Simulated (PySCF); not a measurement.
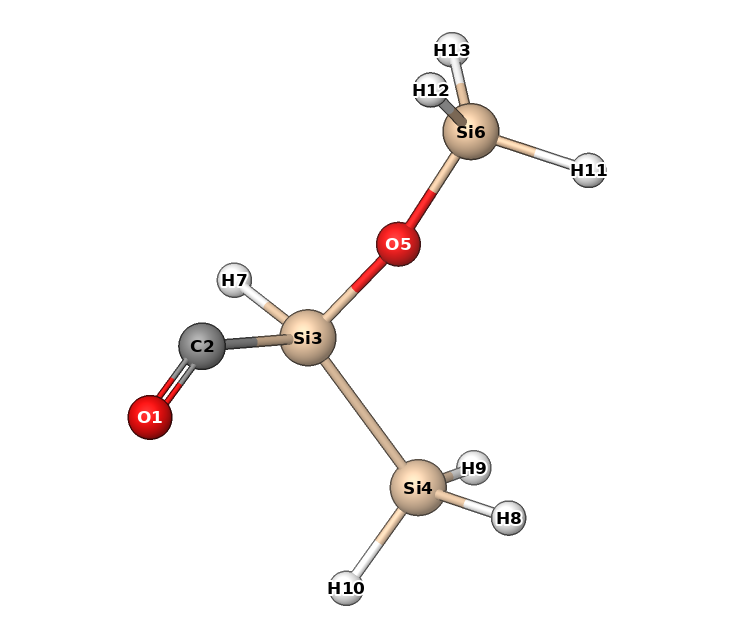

Charge 0, doublet. The computed structure is the end point of a GFN2-xTB optimisation. No frequency run is at hand to confirm it as a minimum. Level of theory: UKS B3LYP, pcH-1 on C H O Si, non-relativistic (PySCF 2.14.0). Fermi-contact and spin-dipolar terms alone, no spin-orbit part.

> Which nucleus has the largest dipolar (anisotropic) hyperfine coupling?

17O at O1: principal values −107.1, 51.8, 55.2 MHz.

List the isotropic and dipolar parts for the nuclei with the largest dipolar parts, one of each equivalent set.

```json
{"atom": "O1", "isotope": "17O", "a_iso (MHz)": "−27.4", "dipolar part (MHz)": "−107.1, 51.8, 55.2"}
{"atom": "C2", "isotope": "13C", "a_iso (MHz)": "211.4", "dipolar part (MHz)": "−41.4, −40.8, 82.2"}
{"atom": "Si3", "isotope": "29Si", "a_iso (MHz)": "−210.8", "dipolar part (MHz)": "−49.0, 22.1, 26.9"}
{"atom": "Si4", "isotope": "29Si", "a_iso (MHz)": "−75.5", "dipolar part (MHz)": "−15.1, 6.7, 8.4"}
{"atom": "H7", "isotope": "1H", "a_iso (MHz)": "−6.3", "dipolar part (MHz)": "−4.3, −2.5, 6.8"}
{"atom": "H10", "isotope": "1H", "a_iso (MHz)": "−4.9", "dipolar part (MHz)": "−1.9, −0.7, 2.6"}
{"atom": "H8", "isotope": "1H", "a_iso (MHz)": "−1.0", "dipolar part (MHz)": "−1.6, −0.6, 2.2"}
{"atom": "H12", "isotope": "1H", "a_iso (MHz)": "1.2", "dipolar part (MHz)": "−1.1, −0.8, 2.0"}
```

The geometry is semi-empirical. Around Si such bond lengths and angles can be off by a tenth of an ångström or more and by several degrees, and values that hang on the shape move with them.

Time and hardware: the PySCF run behind this (13 atoms in its input) needed 57 s of wall time on one thread of Arm Neoverse V2, with a peak memory of 0.84 GiB. The host was shared, so the time is rough.
